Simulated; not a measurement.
## BSiH₆OF: nudged elastic band

The run: nudged elastic band of BSiH₆OF. Method and program: RKS PBE-D4/6-31G*.

One setting was made poor on purpose. It belongs to a series of runs on one base structure; here: band between the two ends. Figures and captions count atoms from 1; the log counts them from 0 in places.

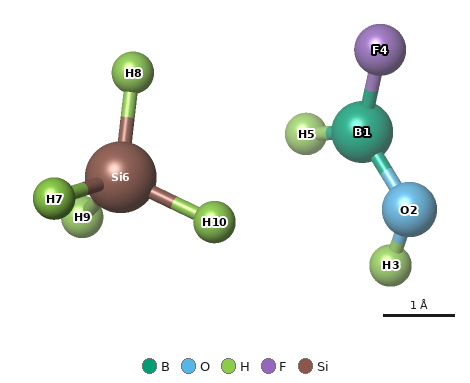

The starting structure (ball-and-stick view, seen at a tilt; atoms are numbered from 1 in the order of the input). Bond lengths as drawn: B–F 1.34 Å, B–H 1.21 Å, B–O 1.36 Å, H–O 0.98 Å and H–Si 1.50 Å.

Key numbers

| quantity | value |
| --- | --- |
| outcome | converged |
| highest image above the start | 1.468 eV |
| highest image above the end | 0.047 eV |
| hardware | 1 thread of Intel Xeon (Granite Rapids), 32 GiB of memory available, shared host |
| wall time | 34 s |
| peak memory | 0.16 GiB |

Notes

A deliberately poor setting: few images. Whether the highest image is a saddle point, and of what order, was not checked.

The input
```yaml
crystal:
  periodic: [false, false, false]
  atoms:
    - { symbol: B, position_ang: [-0.063684, -0.630416, 0.002512] }
    - { symbol: O, position_ang: [-0.167981, -1.294788, 1.186163] }
    - { symbol: H, position_ang: [-1.050868, -1.158375, 1.57855] }
    - { symbol: F, position_ang: [1.098273, -0.712467, -0.650803] }
    - { symbol: H, position_ang: [-0.962942, 0.014631, -0.483089] }
    - { symbol: Si, position_ang: [0.176957, 2.909356, 1.192354] }
    - { symbol: H, position_ang: [0.794845, 3.990396, 2.025343] }
    - { symbol: H, position_ang: [0.881212, 2.817811, -0.12512] }
    - { symbol: H, position_ang: [-1.272552, 3.217533, 0.96744] }
    - { symbol: H, position_ang: [0.291641, 1.601018, 1.914348] }
basis:
  gaussian: { orbitals: "6-31G*" }
hamiltonian:
  xc: pbe
  dispersion: d4
neb:
  order_check: false
  images: 2
  f_tol: 0.05
  max_iterations: 60
  climbing: true
  final_atoms:
    - { symbol: B, position_ang: [0.13044843, 0.38480002, 0.00971352] }
    - { symbol: O, position_ang: [-0.26500095, -0.41932661, 1.5956701] }
    - { symbol: H, position_ang: [-1.17447656, -0.13837002, 1.83852754] }
    - { symbol: F, position_ang: [1.38055356, -0.11723967, -0.2335081] }
    - { symbol: H, position_ang: [-0.7938768, -0.08256355, -0.62876246] }
    - { symbol: Si, position_ang: [0.05245184, 2.373453, 0.54135631] }
    - { symbol: H, position_ang: [0.9397181, 2.65795137, 1.73752486] }
    - { symbol: H, position_ang: [0.46173993, 3.3453836, -0.53080623] }
    - { symbol: H, position_ang: [-1.33052844, 2.78592407, 0.9944499] }
    - { symbol: H, position_ang: [0.3238719, -0.03531322, 2.28353255] }
  initial_path:
    images:
      - { positions_ang: [[-0.063684, -0.630416, 0.002512], [-0.167981, -1.294788, 1.186163], [-1.050868, -1.158375, 1.57855], [1.098273, -0.712467, -0.650803], [-0.962942, 0.014631, -0.483089], [0.176957, 2.909356, 1.192354], [0.794845, 3.990396, 2.025343], [0.881212, 2.817811, -0.12512], [-1.272552, 3.217533, 0.96744], [0.291641, 1.601018, 1.914348]] }
      - { positions_ang: [[-0.01718959, -0.20477085, -0.00650747], [-0.05815089, -0.43847515, 1.56129592], [-0.95960104, -0.58405643, 1.91163979], [1.13450744, -0.22612454, -0.66021017], [-1.0018369, 0.0131194, -0.56865501], [0.12502729, 2.3921267, 0.87825735], [0.71041222, 2.77111639, 2.05204641], [0.91819446, 2.88754929, -0.1601034], [-1.25555682, 2.87116004, 0.82347653], [0.12909484, 1.27305415, 1.77645806]] }
      - { positions_ang: [[0.04752122, 0.13363449, -0.00410696], [-0.09049088, -0.14665468, 1.69779829], [-1.00080389, -0.24405477, 1.99829896], [1.22860096, -0.02771543, -0.52111187], [-0.94548183, -0.01927878, -0.61721284], [0.08352557, 2.21349237, 0.66125812], [0.75870325, 2.32696818, 1.95610703], [0.77837044, 3.06340682, -0.29533214], [-1.2748823, 2.7272904, 0.83247983], [0.13983847, 0.72761041, 1.89951957]] }
      - { positions_ang: [[0.13044843, 0.38480002, 0.00971352], [-0.26500095, -0.41932661, 1.5956701], [-1.17447656, -0.13837002, 1.83852754], [1.38055356, -0.11723967, -0.2335081], [-0.7938768, -0.08256355, -0.62876246], [0.05245184, 2.373453, 0.54135631], [0.9397181, 2.65795137, 1.73752486], [0.46173993, 3.3453836, -0.53080623], [-1.33052844, 2.78592407, 0.9944499], [0.3238719, -0.03531322, 2.28353255]] }
```

Launched with:
```bash
dft run input.yaml --threads 1 --pin off --max-ram 2048MiB --backend cpu --events-out ev --progress --plain --runs-dir out
```

What the program printed
```
Engine: dft, x86_64-unknown-linux-gnu
Functional definition: PBE
  parameter kappa = 0.804
  parameter beta = 0.06672455060314922
  exchange = pbe_x(kappa = kappa, mu = beta*pi^2/3)
  correlation = pbe_c(beta = beta)
886 factors; their error is unknown
mean field evaluation 1: about -13402.0281 eV, gradient 5.1e1 eV
mean field evaluation 2: about -13387.2145 eV, gradient 1.0e2 eV
mean field evaluation 4: about -13406.6195 eV, gradient 7.3e0 eV
mean field evaluation 8: about -13406.6980 eV, gradient 3.1e-1 eV
mean field evaluation 16: about -13406.6331 eV, gradient 5.6e-5 eV
mean field -13406.63309713 eV, -492.6846789774 hartree, gradient 5.6e-5 eV, S^2 0.000000; 0 other end points of the search recorded, 0 dependent functions left out
the calculation of the forces begins
reference -13406.63313135 eV, -492.6846802349 hartree; 21, 21 occupied and 55, 55 virtual orbitals, 886 factors
886 factors; their error is unknown
mean field evaluation 32: about -13405.1768 eV, gradient 6.5e-5 eV
mean field -13405.17683126 eV, -492.6311621935 hartree, gradient 6.5e-5 eV, S^2 0.000000; 0 other end points of the search recorded, 0 dependent functions left out
[... from here on the field's lines of each further geometry are left out, up to the last ...]
NEB iter   1: max|band force component| = 5.154e0 eV/Å  barrier→ = 3.2672 eV  barrier← = 1.8457 eV  Δτ_max = 0.1923 Å  (104 SCF iters)
NEB iter   2: max|band force component| = 3.114e0 eV/Å  barrier→ = 1.9003 eV  barrier← = 0.4787 eV  Δτ_max = 0.2000 Å  (68 SCF iters)
NEB iter   3: max|band force component| = 4.298e0 eV/Å  barrier→ = 1.7500 eV  barrier← = 0.3285 eV  Δτ_max = 0.1016 Å  (57 SCF iters)
NEB iter   4: max|band force component| = 6.730e-1 eV/Å  barrier→ = 1.6463 eV  barrier← = 0.2248 eV  Δτ_max = 0.1941 Å  (56 SCF iters)
NEB iter   5: max|band force component| = 7.510e-1 eV/Å  barrier→ = 1.5107 eV  barrier← = 0.0892 eV  Δτ_max = 0.0993 Å  (57 SCF iters)
NEB iter   6: max|band force component| = 2.435e-1 eV/Å  barrier→ = 1.4804 eV  barrier← = 0.0589 eV  CI = image 2  Δτ_max = 0.1629 Å  (52 SCF iters)
NEB iter   7: max|band force component| = 3.294e-1 eV/Å  barrier→ = 1.4786 eV  barrier← = 0.0570 eV  CI = image 2  Δτ_max = 0.0827 Å  (52 SCF iters)
NEB iter   8: max|band force component| = 2.951e-1 eV/Å  barrier→ = 1.4777 eV  barrier← = 0.0562 eV  CI = image 2  Δτ_max = 0.0826 Å  (54 SCF iters)
NEB iter   9: max|band force component| = 1.992e-1 eV/Å  barrier→ = 1.4735 eV  barrier← = 0.0519 eV  CI = image 2  Δτ_max = 0.0500 Å  (53 SCF iters)
NEB iter  10: max|band force component| = 1.074e-1 eV/Å  barrier→ = 1.4698 eV  barrier← = 0.0483 eV  CI = image 2  Δτ_max = 0.0233 Å  (54 SCF iters)
NEB iter  11: max|band force component| = 7.995e-2 eV/Å  barrier→ = 1.4688 eV  barrier← = 0.0473 eV  CI = image 2  Δτ_max = 0.0128 Å  (55 SCF iters)
NEB iter  12: max|band force component| = 5.247e-2 eV/Å  barrier→ = 1.4684 eV  barrier← = 0.0469 eV  CI = image 2  Δτ_max = 0.0217 Å  (56 SCF iters)
NEB iter  13: max|band force component| = 1.116e-1 eV/Å  barrier→ = 1.4683 eV  barrier← = 0.0468 eV  CI = image 2  Δτ_max = 0.0108 Å  (55 SCF iters)
the calculation of the forces begins
reference -13406.32207642 eV, -492.6732491770 hartree; 21, 21 occupied and 55, 55 virtual orbitals, 886 factors
886 factors; their error is unknown
mean field -13405.13078382 eV, -492.6294699815 hartree, gradient 1.5e-5 eV, S^2 0.000000; 1 other end points of the search recorded, 0 dependent functions left out
the calculation of the forces begins
reference -13405.13081580 eV, -492.6294711565 hartree; 21, 21 occupied and 55, 55 virtual orbitals, 886 factors
NEB iter  14: max|band force component| = 3.784e-2 eV/Å  barrier→ = 1.4683 eV  barrier← = 0.0467 eV  CI = image 2  Δτ_max = 0.0000 Å  (107 SCF iters)
```

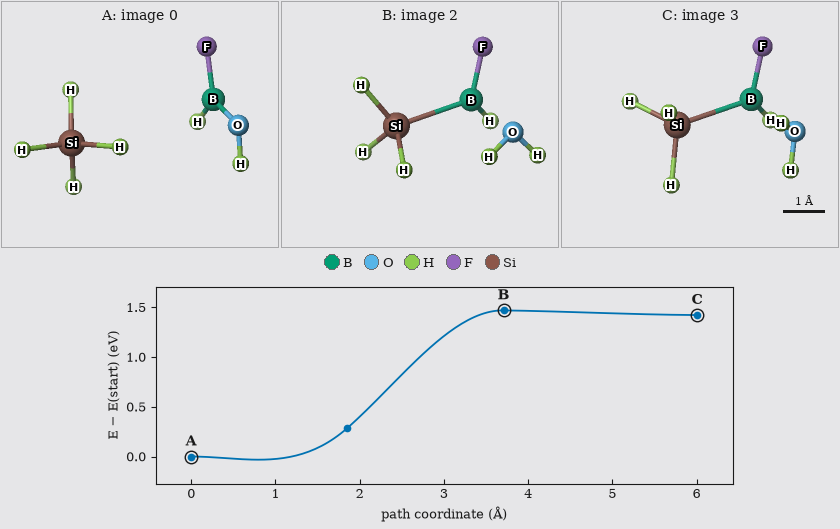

Images of the last band (counted from 0; ball-and-stick, seen at a tilt) above the energy along the path; the line is a cubic interpolation that uses the forces. The highest image is number 2, 1.468 eV above the start and 0.047 eV above the end (the climbing image); the end lies 1.422 eV above the start. The path is 6.01 Å long. The band converged in 14 iterations.

```
Total energy: -13405.28841107 eV, -492.6352626759 hartree
Atom 0 at    -0.110553     0.401090     0.028794 Å, force    -0.007639     0.037834     0.000747 eV/Å
Atom 1 at     0.254618    -0.333784     1.651390 Å, force     0.004457     0.008393     0.033366 eV/Å
Atom 2 at    -0.535113    -0.867327     1.881957 Å, force    -0.005983    -0.003706    -0.007456 eV/Å
Atom 3 at     0.865063    -0.124002    -0.766954 Å, force     0.005505    -0.003305    -0.003873 eV/Å
Atom 4 at    -1.233383    -0.056659    -0.116249 Å, force    -0.002085    -0.006251    -0.002602 eV/Å
Atom 5 at     0.029062     2.413113     0.499361 Å, force    -0.003541    -0.029230    -0.022591 eV/Å
Atom 6 at     0.093846     2.540566     2.019918 Å, force     0.000532     0.001362     0.016778 eV/Å
Atom 7 at     1.256296     3.127883     0.003474 Å, force     0.003864     0.002421    -0.001492 eV/Å
Atom 8 at    -1.164719     3.242450     0.110211 Å, force    -0.001936     0.002500     0.000803 eV/Å
Atom 9 at     0.269782     0.411370     2.295796 Å, force     0.006828    -0.010017    -0.013679 eV/Å
Dipole moment:    -0.256866    -0.334560     0.736949 e Å
this run last wrote the band of iteration 14 to [file]
```

The last band as extended XYZ (Å, eV, eV/Å)
```
10
Properties=species:S:1:pos:R:3:forces:R:3 image=0 energy=-13406.75664
B    -0.0637   -0.6304    0.0025   -0.0011   0.0216  -0.0207
O    -0.1680   -1.2948    1.1862   -0.0020  -0.0066   0.0044
H    -1.0509   -1.1584    1.5785    0.0008  -0.0009   0.0023
F     1.0983   -0.7125   -0.6508    0.0165  -0.0106   0.0034
H    -0.9629    0.0146   -0.4831   -0.0153  -0.0038   0.0086
Si    0.1770    2.9094    1.1924   -0.0018  -0.0031   0.0127
H     0.7948    3.9904    2.0253   -0.0002   0.0041  -0.0028
H     0.8812    2.8178   -0.1251    0.0019  -0.0025  -0.0029
H    -1.2726    3.2175    0.9674    0.0003   0.0009  -0.0032
H     0.2916    1.6010    1.9143    0.0009   0.0008  -0.0018
10
Properties=species:S:1:pos:R:3:forces:R:3 image=1 energy=-13406.46980
B    -0.2187   -0.2930    0.1313   -0.0571  -0.4567   0.0648
O     0.1360   -0.9438    1.2838   -0.0534  -0.3353  -0.1885
H    -0.6316   -0.9844    1.8850   -0.0137  -0.0924   0.0126
F     0.7333   -0.1173   -0.7933    0.0093   0.0372  -0.0198
H    -1.3511    0.0396   -0.1226    0.0012   0.0170  -0.0176
Si    0.2114    2.6029    1.0021    0.0725   0.1385   0.2907
H     0.2973    3.3700    2.2673    0.0480   0.5131   0.1468
H     1.3723    2.9003    0.1049    0.0283  -0.0966   0.0749
H    -1.0502    2.9769    0.2794    0.0052  -0.1965   0.0577
H     0.2263    1.2035    1.5697   -0.0402   0.4718  -0.4216
10
Properties=species:S:1:pos:R:3:forces:R:3 image=2 energy=-13405.28838
B    -0.1106    0.4011    0.0288   -0.0076   0.0378   0.0007
O     0.2546   -0.3338    1.6514    0.0045   0.0084   0.0334
H    -0.5351   -0.8673    1.8820   -0.0060  -0.0037  -0.0075
F     0.8651   -0.1240   -0.7670    0.0055  -0.0033  -0.0039
H    -1.2334   -0.0567   -0.1162   -0.0021  -0.0063  -0.0026
Si    0.0291    2.4131    0.4994   -0.0035  -0.0292  -0.0226
H     0.0938    2.5406    2.0199    0.0005   0.0014   0.0168
H     1.2563    3.1279    0.0035    0.0039   0.0024  -0.0015
H    -1.1647    3.2424    0.1102   -0.0019   0.0025   0.0008
H     0.2698    0.4114    2.2958    0.0068  -0.0100  -0.0137
10
Properties=species:S:1:pos:R:3:forces:R:3 image=3 energy=-13405.33511
B     0.1304    0.3848    0.0097    0.0051  -0.0018   0.0040
O    -0.2650   -0.4193    1.5957    0.0103   0.0009   0.0085
H    -1.1745   -0.1384    1.8385   -0.0036   0.0035   0.0005
F     1.3806   -0.1172   -0.2335   -0.0031  -0.0009   0.0033
H    -0.7939   -0.0826   -0.6288    0.0007   0.0016  -0.0033
Si    0.0525    2.3735    0.5414    0.0035   0.0044  -0.0088
H     0.9397    2.6580    1.7375   -0.0017  -0.0012  -0.0040
H     0.4617    3.3454   -0.5308   -0.0025   0.0009   0.0029
H    -1.3305    2.7859    0.9944   -0.0011  -0.0007   0.0053
H     0.3239   -0.0353    2.2835   -0.0075  -0.0067  -0.0084
```
